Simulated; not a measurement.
# Single-point calculation, with input and output: C4H10GaN

System: C4H10GaN, multiplicity 2, SMILES CC#[N+][GaH-]([CH3])[CH3].
Method: UKS B3LYP5/def2-SVPD.

The geometry comes from this level: PBE0-D4/def2-TZVP.

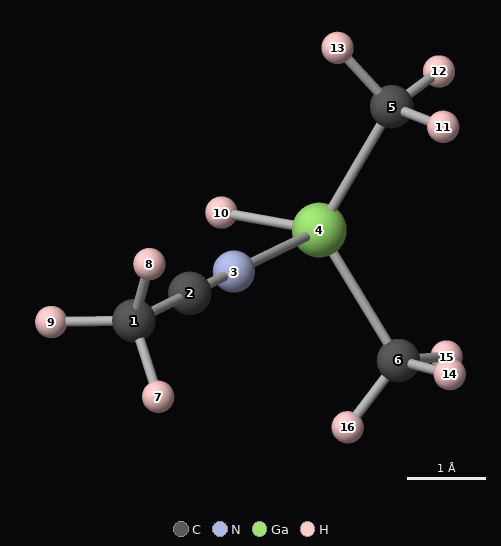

Figure 1. The structure (ball-and-stick view, seen at a tilt; atoms are numbered from 1 in the order of the input). Sticks mark near contacts.

**The input**
```yaml
crystal:
  periodic: [false, false, false]
  atoms:
    - {symbol: C, position_ang: [0.926599, -1.433142, 2.910523]}
    - {symbol: C, position_ang: [0.657379, -0.671627, 1.713368]}
    - {symbol: N, position_ang: [0.445625, -0.066270, 0.765733]}
    - {symbol: Ga, position_ang: [0.031517, 1.074478, -1.050548]}
    - {symbol: C, position_ang: [0.597490, -0.297127, -2.374065]}
    - {symbol: C, position_ang: [-1.912998, 1.368170, -0.757485]}
    - {symbol: H, position_ang: [-0.000572, -1.592744, 3.462823]}
    - {symbol: H, position_ang: [1.356043, -2.400001, 2.644220]}
    - {symbol: H, position_ang: [1.631026, -0.889952, 3.542169]}
    - {symbol: H, position_ang: [1.025512, 2.271114, -0.739551]}
    - {symbol: H, position_ang: [-0.017893, -1.198178, -2.307884]}
    - {symbol: H, position_ang: [0.492244, 0.097181, -3.389134]}
    - {symbol: H, position_ang: [1.643982, -0.582480, -2.242619]}
    - {symbol: H, position_ang: [-2.463494, 0.424073, -0.733264]}
    - {symbol: H, position_ang: [-2.327378, 1.967719, -1.573444]}
    - {symbol: H, position_ang: [-2.107884, 1.906287, 0.173259]}
basis:
  gaussian: {orbitals: def2-SVPD, final_grid: {core_spheres: 5, valence_spheres: 4, degree: 11}}
magnetization: {spin_polarized: true, initial_magnetization: 1}
hamiltonian: {xc: {name: B3LYP5}}
```

Hardware: 4 threads of Arm Neoverse V1, 23 GiB of memory available, shared host.

Command:
```bash
dft run in.yaml --threads 4 --pin off --events-out ev --progress --plain --max-ram 11315MiB
```

**What the program printed**
```
Error: a molecule whose nuclei and cores have a total charge of 72 cannot have a net charge of 0 together with 1 unpaired electrons
```

**What the run reported**

- outcome: refused by the program

**What went wrong**

A setting was made wrong on purpose: the charge and multiplicity don't fit the number of electrons. The program refused the input: “a molecule whose nuclei and cores have a total charge of 72 cannot have a net charge of 0 together with 1 unpaired electrons”

Cost: the run behind this (16 atoms in its input) lasted 0.05 s of wall time on 4 threads of Arm Neoverse V1. The machine was shared with other jobs. The program was a development build.
